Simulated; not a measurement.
# AlNO: geometry relaxation (part 1 of 4)

AlNO (slab, 3 atoms in the cell), computed with DFT PBE+D3(BJ), scalar-relativistic, plane waves, PAW, PAW set soft_1, spin-polarised.

The input holds or restrains some coordinates. Forces given for the steps count only the free coordinates. Figures and captions count atoms from 1; the log counts them from 0 in places.

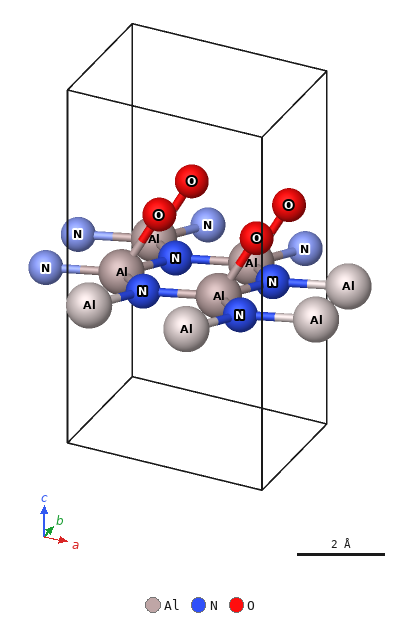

Figure 1. The input geometry (ball-and-stick view of the 2 × 2 repeat of the cell, with the vacuum cut short, seen slightly off an axis; neighbours outside the cell are drawn fainter). An atom can appear more than once, as a periodic image.

### Input
```yaml
crystal:
  lattice:
    - [3.1210849957, 0.0, 0.0]
    - [-1.5605424979, 2.7029388937, 0.0]
    - [0.0, 0.0, 15.5]
  atoms:
    - { symbol: Al, position: [0.3333333333, 0.6666666667, 0.2580645161] }
    - { symbol: "N", position: [0.6666666667, 0.3333333333, 0.2580645161] }
    - { symbol: O, position: [0.6666666667, 0.8333333333, 0.3507334402], spin: 2.0 }
basis:
  ecutwfc: 420
kpoints:
  mp_grid: { grid: [9, 9, 1] }
hamiltonian:
  xc: pbe
  pseudopotentials: { kind: paw, paw: { folder: soft_1 } }
  dispersion: d3bj
scf:
  occupations: { method: gaussian, width: 0.05 }
output:
  forces: true
  eigenvalues: true
  populations: true
  write_density: true
  write_potential: true
  elf: true
  volumetric_format: npy
magnetization:
  spin_polarized: true
relax:
  adjacent_minimum: "off"
  f_tol: 0.025
  max_steps: 16
  constraints: [{ sites: [0, 1] }, { sites: [2], fix: xy }]
efield:
  axis: 3
  dipole_correction: true
  ramp_width: 0.04
```

Hardware: 1 thread of Intel Xeon (Granite Rapids), 32 GiB of memory available, shared host.

Launch command:
```bash
dft run input.yaml --threads 1 --pin off --max-ram 3072MiB --backend cpu --events-out ev --progress --plain --runs-dir out
```

### Output
```
Engine: dft, x86_64-unknown-linux-gnu
Pseudopotentials: kind: paw
Pseudopotential: Al, paw, valence charge 3, recommended cutoff 420 eV (normal), [file]
Pseudopotential: N, paw, valence charge 5, recommended cutoff 420 eV (normal), [file]
Pseudopotential: O, paw, valence charge 6, recommended cutoff 420 eV (normal), [file]
Functional definition: PBE
  parameter kappa = 0.804
  parameter beta = 0.06672455060314922
  exchange = pbe_x(kappa = kappa, mu = beta*pi^2/3)
  correlation = pbe_c(beta = beta)
Crystal: 3 atoms, lattice volume = 130.760 Å³
Basis set: ecut = 420 eV, 2523 PW (Γ), exchange–correlation on 48×48×216 points (8 copies of the dense FFT grid, shifted against one another)
Bands: 12, of which v1, the nominal top of the filled ones, is band 7 counted from 1 (6 counted from 0)
Symmetry: 2 space group operations
k-points: 25 of 81 (time reversal used)
Non-local potential: Al, projectors of the file, l = 0: 2, l = 1: 2, l = 2: 1
Non-local potential: N, projectors of the file, l = 0: 2, l = 1: 2, l = 2: 1
Non-local potential: O, projectors of the file, l = 0: 2, l = 1: 2, l = 2: 1
PAW form: soft (Blöchl's): semilocal exchange-correlation on the pseudo side does not see the compensation charge
PAW one-centre angular grid: Al, 110 points (default); XC on 64 Gauss nodes
PAW one-centre angular grid: N, 110 points (default); XC on 64 Gauss nodes
PAW one-centre angular grid: O, 110 points (default); XC on 64 Gauss nodes
Initial density: superposition of atomic densities (neutral atoms: chi_scale 0, normalization atom)
Starting moments: Σ|m| = 2 μB on 1 of 3 sites
Initial wavefunctions: pseudopotential atomic-orbital guess
Functional: x = pbe(κ = 0.804, μ = 0.2195149727645171), c = pbe(β = 0.06672455060314922)
SCF iter   1: F=—  HF=-1488.623796 eV  |F-HF|=—  |Δ(HF+E_count)|=         —  Δρ=4.76e-2 (↑4.76e-2 ↓4.24e-2)  dr2=1.07e1  dr2_m=4.39e-1  M=1.950 μB ∫|m|=1.973 μB  β_m=0.30  ethr=3.10e-3  p=-0.000 e·Å  D=-1.37e-6 V/Å  ΔV_dip=0.00 eV  dr2_dipole=9.96e-3  V_vac-E_F(+/−)=10.02/10.02 eV  ⟨swp⟩=7.8  Hψ=4885  notcnv=0
efield: sawtooth ramp at fractional position 0.7844 (placed from the atoms, in the widest stretch of the axis that holds none; the zero of the levels goes with the place), width 0.0400; the density the first Hamiltonian is built on has a dipole p = -0.000 e·Å; the dipole correction subtracts the counter field D = -1.37e-6 V/Å, which shifts the + side's vacuum level by +0.00 eV against the − side's; the planar-averaged density in the ramp window peaks in size at 1.9e-6 e/Å³
preconditioner: auto → none  [insulator: Δε(μ)=0.086 eV  Ē_g=15.136 eV  σ=0.050 eV  W_gap=0.69  n_scr=8 (ndim 8)  ℏωp=12.2 eV  f_vac=0.645  D(μ)=1.15/eV (n_scr^D=6)  ε∞_Penn≈1.6]
SCF iter   2: F=—  HF=-1486.802474 eV  |F-HF|=—  |Δ(HF+E_count)|=    1.82e0  Δρ=6.36e-2 (↑2.42e-2 ↓6.36e-2)  dr2=8.08e0  dr2_m=1.40e0  M=0.791 μB ∫|m|=0.896 μB  β_m=0.30  ethr=3.10e-3  p=-0.036 e·Å  D=-4.98e-2 V/Å  ΔV_dip=0.77 eV  dr2_dipole=9.71e-1  V_vac-E_F(+/−)=7.55/6.78 eV  ⟨swp⟩=4.1  Hψ=2044  notcnv=0  defer=36  κ⁻¹=1.0e0(r=1)
preconditioner: auto → LDOS  [metal: Δε(μ)=0.052 eV  Ē_g=13.846 eV  σ=0.050 eV  W_gap=0.45  n_scr=8 (ndim 8)  ℏωp=12.2 eV  f_vac=0.659  D(μ)=2.18/eV (n_scr^D=8)]
spin=Collinear: LDOS preconditioning applied to the charge; magnetization (m = ρ↑ − ρ↓) channel mixes plain (no charge-response kernel on spin).
SCF iter   3: F=—  HF=-1486.675809 eV  |F-HF|=—  |Δ(HF+E_count)|=   1.27e-1  Δρ=3.49e-2 (↑1.48e-2 ↓3.49e-2)  dr2=3.09e0  dr2_m=3.82e-1  M=1.014 μB ∫|m|=1.072 μB  β_m=0.30  ethr=3.10e-3  p=-0.039 e·Å  D=-5.43e-2 V/Å  ΔV_dip=0.84 eV  dr2_dipole=4.51e-1  V_vac-E_F(+/−)=8.52/7.67 eV  ⟨swp⟩=2.4  Hψ=1521  notcnv=0  defer=38  κ⁻¹=3.7e-3(r=2)
SCF iter   4: F=—  HF=-1486.377228 eV  |F-HF|=—  |Δ(HF+E_count)|=   2.99e-1  Δρ=2.56e-2 (↑2.56e-2 ↓1.64e-2)  dr2=1.78e0  dr2_m=1.29e-1  M=1.667 μB ∫|m|=1.688 μB  β_m=1.00  ethr=3.10e-3  p=-0.112 e·Å  D=-1.55e-1 V/Å  ΔV_dip=2.40 eV  dr2_dipole=4.97e-3  V_vac-E_F(+/−)=8.63/6.23 eV  ⟨swp⟩=3.5  Hψ=1842  notcnv=0  defer=34  κ⁻¹=1.4e-3(r=3)
SCF iter   5: F=—  HF=-1486.102353 eV  |F-HF|=—  |Δ(HF+E_count)|=   2.75e-1  Δρ=1.20e-2 (↑7.25e-3 ↓1.20e-2)  dr2=3.03e-1  dr2_m=5.09e-2  M=1.518 μB ∫|m|=1.559 μB  β_m=0.30  ethr=3.10e-3  p=-0.141 e·Å  D=-1.95e-1 V/Å  ΔV_dip=3.02 eV  dr2_dipole=4.14e-2  V_vac-E_F(+/−)=7.77/4.76 eV  ⟨swp⟩=3.3  Hψ=1422  notcnv=0  defer=32  κ⁻¹=8.1e-4(r=4)
SCF iter   6: F=—  HF=-1486.135540 eV  |F-HF|=—  |Δ(HF+E_count)|=   3.32e-2  Δρ=9.75e-3 (↑3.60e-3 ↓9.75e-3)  dr2=1.56e-1  dr2_m=3.65e-2  M=1.411 μB ∫|m|=1.453 μB  β_m=0.30  ethr=2.16e-3  p=-0.163 e·Å  D=-2.26e-1 V/Å  ΔV_dip=3.50 eV  dr2_dipole=2.03e-2  V_vac-E_F(+/−)=7.79/4.29 eV  ⟨swp⟩=2.6  Hψ=1094  notcnv=0  defer=25  κ⁻¹=3.5e-4(r=5)
SCF iter   7: F=—  HF=-1486.133520 eV  |F-HF|=—  |Δ(HF+E_count)|=   2.02e-3  Δρ=5.38e-3 (↑3.32e-3 ↓5.38e-3)  dr2=3.43e-2  dr2_m=1.21e-2  M=1.426 μB ∫|m|=1.465 μB  β_m=1.00  ethr=1.12e-3  p=-0.184 e·Å  D=-2.54e-1 V/Å  ΔV_dip=3.94 eV  dr2_dipole=1.94e-3  V_vac-E_F(+/−)=7.78/3.84 eV  ⟨swp⟩=2.4  Hψ=836  notcnv=0  defer=25  κ⁻¹=4.2e-5(r=6)
SCF iter   8: F=—  HF=-1486.145081 eV  |F-HF|=—  |Δ(HF+E_count)|=   1.16e-2  Δρ=1.12e-3 (↑1.11e-3 ↓1.12e-3)  dr2=7.45e-3  dr2_m=1.88e-4  M=1.421 μB ∫|m|=1.457 μB  β_m=0.30  ethr=2.45e-4  p=-0.186 e·Å  D=-2.57e-1 V/Å  ΔV_dip=3.99 eV  dr2_dipole=8.35e-4  V_vac-E_F(+/−)=7.87/3.89 eV  ⟨swp⟩=4.3  Hψ=1301  notcnv=0  defer=25  κ⁻¹=4.0e-6(r=7)
SCF iter   9: F=—  HF=-1486.146109 eV  |F-HF|=—  |Δ(HF+E_count)|=   1.03e-3  Δρ=1.40e-3 (↑1.40e-3 ↓9.82e-4)  dr2=4.19e-3  dr2_m=2.25e-4  M=1.411 μB ∫|m|=1.447 μB  β_m=1.20  ethr=5.32e-5  p=-0.193 e·Å  D=-2.67e-1 V/Å  ΔV_dip=4.14 eV  dr2_dipole=4.03e-6  V_vac-E_F(+/−)=7.85/3.71 eV  ⟨swp⟩=2.9  Hψ=1096  notcnv=0  defer=25
Mixer restart at iter 9: flushing history
spin-set hold released at iteration 9 (site moments contracting): the magnetisation degrees of freedom join the quasi-Newton model from the next iteration; the mixer history was flushed
SCF iter  10: F=—  HF=-1486.146788 eV  |F-HF|=—  |Δ(HF+E_count)|=   6.80e-4  Δρ=8.50e-4 (↑8.50e-4 ↓7.52e-4)  dr2=2.60e-3  dr2_m=1.06e-5  M=1.409 μB ∫|m|=1.443 μB  β_m=0.52  ethr=2.99e-5  p=-0.192 e·Å  D=-2.65e-1 V/Å  ΔV_dip=4.11 eV  dr2_dipole=6.78e-7  V_vac-E_F(+/−)=7.85/3.74 eV  ⟨swp⟩=2.0  Hψ=734  notcnv=0  defer=25
density mixer auto → msr1: a metal under ldos (density of states about μ 1.27 of a free-electron gas's, 8 screened modes)
SCF iter  11: F=—  HF=-1486.147399 eV  |F-HF|=—  |Δ(HF+E_count)|=   6.10e-4  Δρ=4.71e-4 (↑3.41e-4 ↓4.71e-4)  dr2=8.19e-4  dr2_m=8.97e-5  M=1.405 μB ∫|m|=1.437 μB  β_m=0.76  ethr=1.86e-5  p=-0.188 e·Å  D=-2.61e-1 V/Å  ΔV_dip=4.04 eV  dr2_dipole=1.07e-5  V_vac-E_F(+/−)=7.86/3.82 eV  ⟨swp⟩=3.4  Hψ=1069  notcnv=0  defer=25
SCF iter  12: F=—  HF=-1486.147595 eV  |F-HF|=—  |Δ(HF+E_count)|=   1.96e-4  Δρ=2.12e-4 (↑2.12e-4 ↓2.03e-4)  dr2=3.16e-4  dr2_m=8.31e-6  M=1.406 μB ∫|m|=1.438 μB  β_m=0.88  ethr=5.85e-6  p=-0.186 e·Å  D=-2.58e-1 V/Å  ΔV_dip=4.00 eV  dr2_dipole=3.10e-5  V_vac-E_F(+/−)=7.88/3.88 eV  ⟨swp⟩=2.9  Hψ=1082  notcnv=0  defer=25
SCF iter  13: F=—  HF=-1486.147621 eV  |F-HF|=—  |Δ(HF+E_count)|=   2.63e-5  Δρ=1.49e-4 (↑1.49e-4 ↓4.99e-5)  dr2=6.06e-5  dr2_m=5.79e-6  M=1.409 μB ∫|m|=1.441 μB  β_m=0.94  ethr=2.26e-6  p=-0.186 e·Å  D=-2.58e-1 V/Å  ΔV_dip=3.99 eV  dr2_dipole=9.73e-6  V_vac-E_F(+/−)=7.88/3.89 eV  ⟨swp⟩=2.0  Hψ=651  notcnv=0  defer=25
SCF iter  14: F=—  HF=-1486.147661 eV  |F-HF|=—  |Δ(HF+E_count)|=   3.95e-5  Δρ=7.16e-5 (↑4.09e-5 ↓7.16e-5)  dr2=5.75e-6  dr2_m=2.56e-6  M=1.412 μB ∫|m|=1.445 μB  β_m=0.97  ethr=1.12e-7  p=-0.187 e·Å  D=-2.58e-1 V/Å  ΔV_dip=4.00 eV  dr2_dipole=4.14e-11  V_vac-E_F(+/−)=7.88/3.88 eV  ⟨swp⟩=17.2  Hψ=6967  notcnv=0
SCF iter  15: F=-1486.147666 eV  HF=-1486.147665 eV  |F-HF|=2.37e-7  |Δ(HF+E_count)|=   4.84e-6  Δρ=2.52e-5 (↑1.81e-5 ↓2.52e-5)  dr2=1.34e-6  dr2_m=3.23e-7  M=1.412 μB ∫|m|=1.445 μB  ethr=4.11e-8  p=-0.187 e·Å  D=-2.58e-1 V/Å  ΔV_dip=4.00 eV  dr2_dipole=1.33e-7  V_vac-E_F(+/−)=7.88/3.88 eV  ⟨swp⟩=15.4  Hψ=5425  notcnv=0
SCF 1 converged in 15 iterations: F = -1486.147666 eV  dr2 = 1.34e-6
  greatest PAW one-centre occupation: 0.893 electrons in one spin orbital (limit 2), on the O atom at site 2 (counted from 0), in its partial waves of l = 0
relax step   1: F+E_penalty+E_count = -1486.14766570 eV  Δ(F+E_penalty+E_count) = +0.000e0 eV  max|allowed force component| = 2.586e0 eV/Å  Δτ_max = 0.0000 Å  (15 SCF iters, dr2 threshold 1.56e-5 eV, accepted)
Initial density: handed on by an earlier stage of this run
Starting moments: Σ|m| = 2 μB on 1 of 3 sites; this step starts from the density that it was given
Initial wavefunctions: those handed on with the density
iter 1 solved again at ethr=5.85e-4 eV; its pass at ethr=3.10e-3 eV (dr2=8.19e-2 eV) is discarded
```
